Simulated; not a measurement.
**Atomic calculation for Ar**

System: atomic argon (Ar) in the configuration [Ne] 3s2 3p6.
Method: scalar-relativistic Kohn-Sham, LDA (Slater exchange, VWN5 correlation), spin-polarised, spherical densities, finite nucleus (the in-house radial solver).

### Summary

- outcome: converged
- total energy: −527.814914 hartree
- kinetic energy: 530.179179 hartree
- electron–nucleus energy: −1260.7911 hartree
- Hartree energy: 232.153939 hartree
- exchange–correlation energy: −29.356954 hartree
- radius at density 0.001 e/bohr³: 3.75 bohr
- SCF iterations: 13
- hardware: 1 CPU thread, shared host
- wall time: 7 s

### The input
```
Z 18
configuration [Ar] 4s0 3d0 4p0 4f0
relativity scalar-relativistic
functional lda,vwn5
spin polarised
nucleus finite rms 3.4274 fm
c 137.035999084
```

Energies in input and log are in hartree, lengths in bohr (the nuclear radius in fm).

Launched within a batch (the task file carries these settings):
```bash
python <driver script> task.json out
```

### The program's output
```
1s      1   1.0000        -114.30279083
2s      1   1.0000         -10.87674786
2p      1   3.0000          -8.44795786
3s      1   1.0000          -0.89178774
3p      1   3.0000          -0.38173599
4s      1   0.0000          -0.00982644
3d      1   0.0000           0.00047665
4p      1   0.0000           0.00028955
4f      1   0.0000           0.00070070
1s      2   1.0000        -114.30279083
2s      2   1.0000         -10.87674786
2p      2   3.0000          -8.44795786
3s      2   1.0000          -0.89178774
3p      2   3.0000          -0.38173599
4s      2   0.0000          -0.00982644
3d      2   0.0000           0.00047665
4p      2   0.0000           0.00028955
4f      2   0.0000           0.00070070
Etot -527.8149136219122
Ekin 530.1791791444372
Encl -1260.7910778703579
Eh 232.1539394849853
Exc -29.35695438097673
err 6.167406484217888e-10
it 13
```

### Orbitals

```tsv
orbital	occupation	energy (eV)	⟨r⟩ (bohr)	outer maximum (bohr)
1s up	1	−3110.3	0.08594	0.0562
1s down	1	−3110.3	0.08594	0.0562
2s up	1	−295.971	0.4157	0.340
2s down	1	−295.971	0.4157	0.340
2p up	3	−229.881	0.3774	0.281
2p down	3	−229.881	0.3774	0.281
3s up	1	−24.267	1.408	1.17
3s down	1	−24.267	1.408	1.17
3p up	3	−10.388	1.665	1.29
3p down	3	−10.388	1.665	1.29
4s up	0	−0.267	7.354	4.94
4s down	0	−0.267	7.354	4.94
```

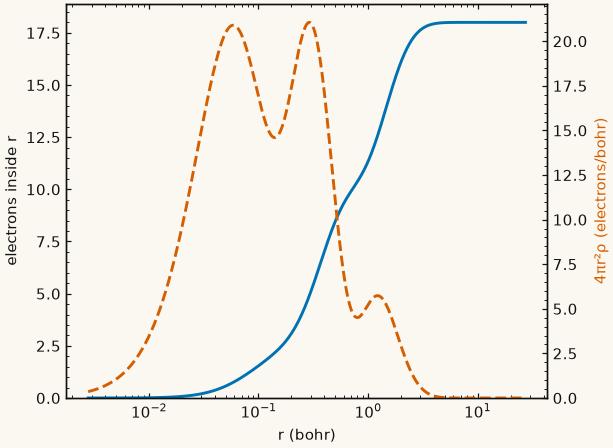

Fig. 1: The number of electrons inside radius r (solid) and the radial density 4πr²ρ (dashed). The count levels off at 18 electrons. Half of them lie within 0.557 bohr, 90 % within 2.03 bohr and 99 % within 3.42 bohr. The radial density has minima at 0.140 and 0.797 bohr, where the count stands at 2.2 and 10.4; these part the shells that the density resolves.

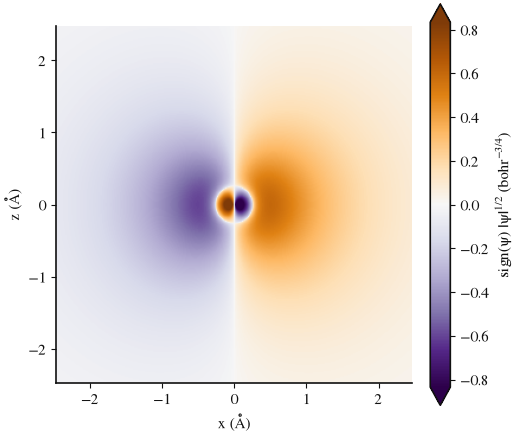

Fig. 2: One occupied orbital is shown. In the xz plane through the nucleus, the colour gives the signed square root of ψ. (1 bohr = 0.529 Å.) The radial function comes from the spherical calculation and is multiplied by a real spherical harmonic; the overall sign is chosen so that the largest lobe of P(r) is positive; at the scalar-relativistic level it is the large component. It is 3p(x). It has the nodal plane yz and 1 radial node, at r = 0.488 bohr. The outermost maximum of P² lies at 1.29 bohr, ⟨r⟩ = 1.67 bohr, 90 % of the charge lies within 2.65 bohr, and the eigenvalue is −10.4 eV, with 6 electrons in the shell.
